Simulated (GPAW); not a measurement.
# H-GaAs-H chair monolayer in an electric field, part 2 of 2

Wanted: the out-of-plane polarisability of H-GaAs-H chair monolayer.

GPAW 26.7.0; GPAW, PAW setups; layer in a repeated cell with vacuum, relaxation of atoms and in-plane cell (the session's first sound run).

So far. Step 5 (In a field): The dipole is now -0.134 e Å, against -0.10 in the run without a field. Step 8 (Field on): The dipole is now -0.0729 e Å, against -0.10 in the run without a field.

## Step 9: Field on

Level of this step: GPAW, PAW setups; slab in vacuum (GPAW).

run.py

```python
import json
import numpy as np
from ase import Atoms
from gpaw import GPAW, PW
from gpaw.external import ConstantElectricField

slab = Atoms(
    ['H', 'As', 'Ga', 'H'],
    positions=[
        [2.04936, 1.18320, 9.00000],
        [2.04936, 1.18320, 10.52845],
        [0.00000, 2.36639, 11.31283],
        [0.00000, 2.36639, 12.90643]],
    cell=[[4.09872, -0.0, 0.0], [-2.04936, 3.5496, 0.0], [0.0, 0.0, 21.9064]],
    pbc=[True, True, False])

slab.calc = GPAW(mode=PW(500), xc='PBE', kpts={'size': (9, 9, 1), 'gamma': True},
                 occupations={'name': 'fermi-dirac', 'width': 0.05}, nbands='200%',
                 convergence={'density': 1e-05}, maxiter=200,
                 poissonsolver={'dipolelayer': 'xy'},
                 external=ConstantElectricField(0.2, [0, 0, 1]),
                 symmetry={'tolerance': 1e-3}, txt='slab.txt')
result = {}
energy = slab.get_potential_energy()
fermi = slab.calc.get_fermi_level()
v = slab.calc.get_electrostatic_potential().mean((0, 1)) - fermi
n = slab.calc.get_pseudo_density().mean((0, 1))
L = slab.cell[2, 2]
z = np.arange(len(v)) * L / len(v)
low, high = slab.positions[:, 2].min(), slab.positions[:, 2].max()
below, above = np.interp([low - 6.8, high + 6.8], z, v)
slopes = [np.interp(x, z, np.gradient(v, z)) for x in (low - 6.8, high + 6.8)]
eps = np.array([[slab.calc.get_eigenvalues(k, s) for k in range(len(slab.calc.get_ibz_k_points()))]
                for s in range(slab.calc.get_number_of_spins())]) - fermi
top, bottom = eps[eps < 0].max(), eps[eps > 0].min()
dipole = slab.get_dipole_moment()[2]
print(f'energy {energy:.4f} eV, Fermi level {fermi:.4f} eV, dipole {dipole:.5f} e A')
print(f'potential 6.8 A off the faces, from the Fermi level: lower {below:.4f} eV, upper {above:.4f} eV')
print(f'slope of the potential there: lower {slopes[0]:.5f}, upper {slopes[1]:.5f} eV/A')
print(f'nearest levels on the mesh: {top:.4f} and {bottom:.4f} eV')
print('magnetic moment', round(slab.get_magnetic_moment(), 3))
result.update(energy=energy, fermi=fermi, dipole=dipole, below=below, above=above, slopes=slopes, edges=[top, bottom],
              z=z.tolist(), v=v.tolist(), n=n.tolist(), positions=slab.positions.tolist(),
              forces=slab.get_forces(apply_constraint=False).tolist(), moments=slab.get_magnetic_moments().tolist())
json.dump(result, open('result.json', 'w'))
```

Command:

```console
$ OMP_NUM_THREADS=1 OPENBLAS_NUM_THREADS=1 python run.py
```

Output:

```text
energy -14.2767 eV, Fermi level -3.0810 eV, dipole -0.04223 e A
potential 6.8 A off the faces, from the Fermi level: lower 4.3071 eV, upper 4.8323 eV
slope of the potential there: lower -0.00021, upper -0.00015 eV/A
nearest levels on the mesh: -0.8429 and 0.8053 eV
magnetic moment 0.0
```

Wall time 63 s (1 thread of Arm Neoverse V1, shared host); peak memory 0.37 GiB.

The electrostatic potential energy of an electron (without an applied field's), less the Fermi level, planar mean by z:

| z (Å) | electrostatic potential energy of an electron (without an applied field's), less the Fermi level, planar mean (eV) |
| --- | --- |
| 0 | 4.57 |
| 1 | 4.31 |
| 2 | 4.31 |
| 3 | 4.31 |
| 4 | 4.31 |
| 5 | 4.31 |
| 6 | 4.31 |
| 7 | 4.30 |
| 8 | 4.18 |
| 9 | 2.38 |
| 10 | -2.91 |
| 11 | -11.0 |
| 12 | -0.190 |
| 13 | 2.94 |
| 14 | 4.73 |
| 15 | 4.83 |
| 16 | 4.83 |
| 17 | 4.83 |
| 18 | 4.83 |
| 19 | 4.83 |
| 20 | 4.83 |
| 21 | 4.83 |

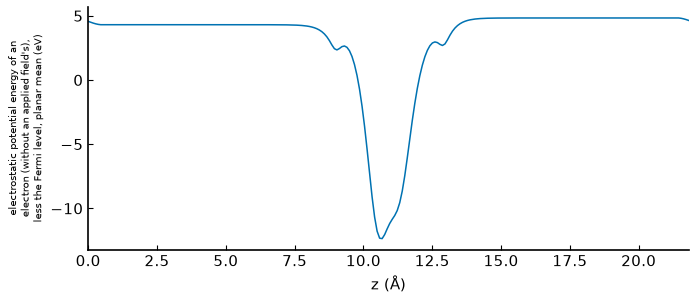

Electrostatic potential energy of an electron (without an applied field's), less the Fermi level, planar mean against z.

The dipole is now -0.0422 e Å, against -0.10 in the run without a field.

## Step 10: In a field

run.py: that of step 9 with these lines changed.

```diff
@@ -20,3 +20,3 @@
                  poissonsolver={'dipolelayer': 'xy'},
-                 external=ConstantElectricField(0.2, [0, 0, 1]),
+                 external=ConstantElectricField(0.3, [0, 0, 1]),
                  symmetry={'tolerance': 1e-3}, txt='slab.txt')
```

Output:

```text
energy -14.2740 eV, Fermi level -3.0900 eV, dipole -0.01151 e A
potential 6.8 A off the faces, from the Fermi level: lower 4.5078 eV, upper 4.6509 eV
slope of the potential there: lower -0.00008, upper -0.00002 eV/A
nearest levels on the mesh: -0.8418 and 0.8051 eV
magnetic moment 0.0
```

Elapsed: 64 s, on 1 thread; peak memory 0.37 GiB.

Electrostatic potential energy of an electron (without an applied field's), less the Fermi level, planar mean against z:

```
z (Å)  electrostatic potential energy of an electron (without an applied field's), less the Fermi level, planar mean (eV)
    0                                                                                                                4.58
    1                                                                                                                4.51
    2                                                                                                                4.51
    3                                                                                                                4.51
    4                                                                                                                4.51
    5                                                                                                                4.51
    6                                                                                                                4.51
    7                                                                                                                4.50
    8                                                                                                                4.38
    9                                                                                                                2.55
   10                                                                                                               -2.82
   11                                                                                                               -11.0
   12                                                                                                              -0.274
   13                                                                                                                2.79
   14                                                                                                                4.56
   15                                                                                                                4.65
   16                                                                                                                4.65
   17                                                                                                                4.65
   18                                                                                                                4.65
   19                                                                                                                4.65
   20                                                                                                                4.65
   21                                                                                                                4.65
```

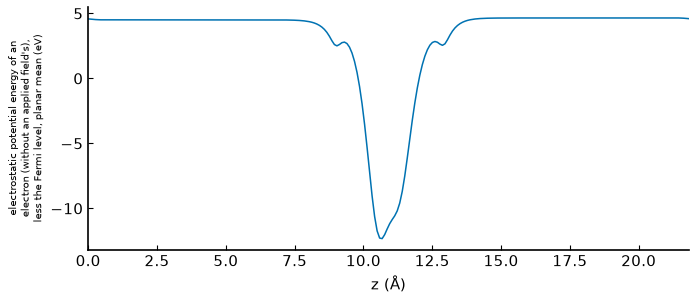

Electrostatic potential energy of an electron (without an applied field's), less the Fermi level, planar mean against z.

The dipole is now -0.0115 e Å, against -0.10 in the run without a field.

## Step 11: The series

The members are put on one axis.

This step: induced dipole against applied field (GPAW 26.7.0).

Dipole along the normal against field:

```
field (V/Å)  dipole along the normal (e·Å)
     -0.200                         -0.165
     -0.100                         -0.134
     -0.050                         -0.119
      0.000                         -0.104
      0.050                        -0.0883
      0.100                        -0.0729
      0.200                        -0.0422
      0.300                        -0.0115
```

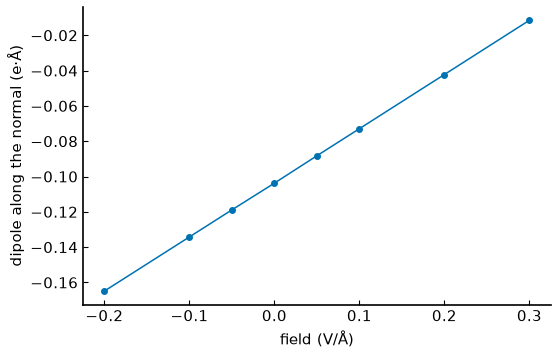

Dipole along the normal, plotted against field.

## Step 12: A changed run

One more run, with changed settings.

This step: GPAW, PAW setups; slab in vacuum (GPAW 26.7.0).

run.py: that of step 10 with these lines changed.

```diff
@@ -3,4 +3,3 @@
 from ase import Atoms
-from gpaw import GPAW, PW
-from gpaw.external import ConstantElectricField
+from gpaw import GPAW
 
@@ -16,7 +15,6 @@
 
-slab.calc = GPAW(mode=PW(500), xc='PBE', kpts={'size': (9, 9, 1), 'gamma': True},
+slab.calc = GPAW(mode='fd', h=0.4, xc='PBE', kpts={'size': (9, 9, 1), 'gamma': True},
                  occupations={'name': 'fermi-dirac', 'width': 0.05}, nbands='200%',
-                 convergence={'density': 1e-05}, maxiter=200,
+                 convergence={'density': 1e-05}, maxiter=50,
                  poissonsolver={'dipolelayer': 'xy'},
-                 external=ConstantElectricField(0.3, [0, 0, 1]),
                  symmetry={'tolerance': 1e-3}, txt='slab.txt')
```

Output:

```text
energy -8.4853 eV, Fermi level -3.9128 eV, dipole -0.09861 e A
potential 6.8 A off the faces, from the Fermi level: lower 3.2996 eV, upper 4.5261 eV
slope of the potential there: lower 0.00000, upper 0.00000 eV/A
nearest levels on the mesh: -0.7986 and 0.7782 eV
magnetic moment 0.0
```

It took 5 s on 1 thread; peak memory 0.13 GiB.

The run finished. A setting was moved off its sound value on purpose, so it serves as a test and not as the result.

The fault put into the input: a grid far too coarse (mode = "fd" and h = 0.4).

Side by side:

| quantity | this run | sound run | difference |
| --- | --- | --- | --- |
| dipole along the normal (e·Å) | -0.098606 | -0.10377 | 0.00516 |
| upper work function (eV) | 4.5261 | 5.2001 | -0.674 |
| lower work function (eV) | 3.2996 | 3.9118 | -0.612 |
| upper ionisation energy (eV) | 5.3247 | 6.0435 | -0.719 |

The two runs differ clearly in the lower work function: 3.30 eV against 3.91 eV.

## Step 13: Summary of results

| Quantity | Value |
| --- | --- |
| work function, upper and lower face (Fermi level placed in the gap by the smearing) | 5.200 and 3.912 eV |
| ionisation energy from the upper face (highest filled level on the mesh) | 6.04 eV |
| electron affinity from the upper face (lowest empty Kohn-Sham level on the mesh) | 4.39 eV |
| dipole along the normal | -0.104 e Å |
| induced dipole per field | 0.307 e Å per V/Å |
| out-of-plane polarisability per area, α/(ε0 A) | 3.82 Å |

The field induces 0.307 e Å per V/Å, a polarisable thickness α/(ε0 A) of 3.82 Å beside 3.91 Å between the outermost nuclei. A perfect conductor would give the distance between its two image planes; a dielectric of thickness t gives t(1 - 1/ε). The two faces differ by 1.3 eV, the step that the slab's dipole makes (e p/(ε0 A) gives 1.3 eV), so the dipole layer is needed. The levels nearest the Fermi level on the mesh lie 1.65 eV apart, so the slab is gapped there: the smearing puts the Fermi level inside the gap, and from either face the ionisation energy is the work function plus 0.84 eV. Both are Kohn-Sham levels on the mesh, and semilocal gaps are too small, so the affinity tends to come out too large and the ionisation energy too small. The induced dipole is linear in the field over this range. The starting lattice was a guess from atomic radii; the relaxation moved it by 3 %. The relaxation of atoms and cell ran in a fully periodic cell without the dipole layer, so the atoms of this polar layer felt a small spurious field. The layer's cell and atoms come from the relaxation; spin-orbit coupling and temperature are left out.

[Logs are printed without paths, hosts, clocks, repeated set-up lines and the standing remarks that a program may print on its own settings, such as how far it seeks lower states.]

[Hosts, paths, dates, database ids (printed as entryN), source tags and the programs' standing remarks are cut or masked in the printed files.]
